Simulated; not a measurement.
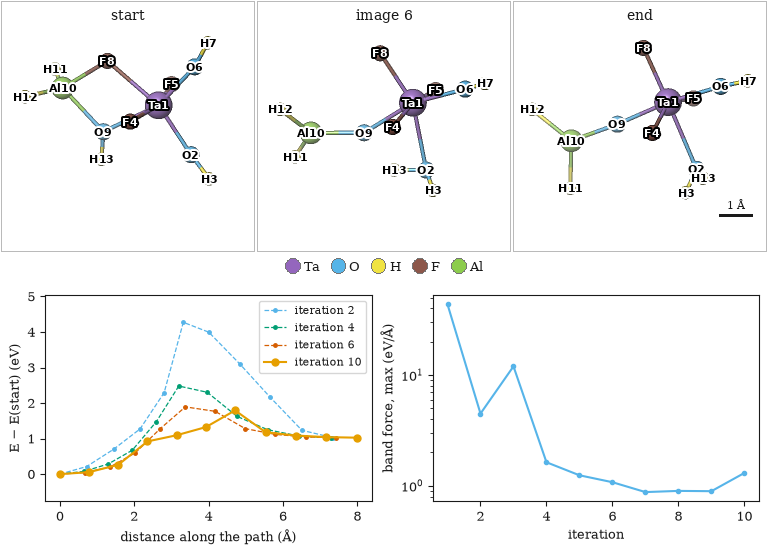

A search for the minimum-energy path of TaAlH$_{5}$O$_{3}$F$_{3}$ by the nudged elastic band. Images are numbered from 0 (start) to 10 (end). The plot follows the band through its iterations. Style: ball-and-stick. Shown at a tilt.

These are results of an electronic-structure code, RHF/def2-SVP, not measurements. Set-up: 9 movable images; climbing image; force threshold 0.05 eV/Å; iteration limit 10; starting path through a guess of the saddle point.

Q: Judge this run.

A: The result isn't final. The band hadn't converged when the run stopped after 10 iterations. The largest component of the band force went from 44 to 1.3 eV/Å. The barrier read from it is provisional: over the last two iterations the highest image moved from 1.54 eV to 1.79 eV. The iteration limit was low. The first iteration put the highest image at 11.30 eV. The highest point, image 6, lies 1.79 eV above the start and 0.77 eV above the end; the end is at +1.03 eV relative to the start.

Limits of the set-up: Hartree-Fock leaves out electron correlation.

Timing: the run behind this (13 atoms in its input) lasted 3.8 min of wall time on 4 threads of Arm Neoverse V2, with a peak memory of 0.5 GiB. The command was `dft run input.yaml --threads 4 --pin off --max-ram 5120MiB --backend cpu --events-out ev --progress --plain --runs-dir out`. The host was shared with other jobs. The program was a development build.
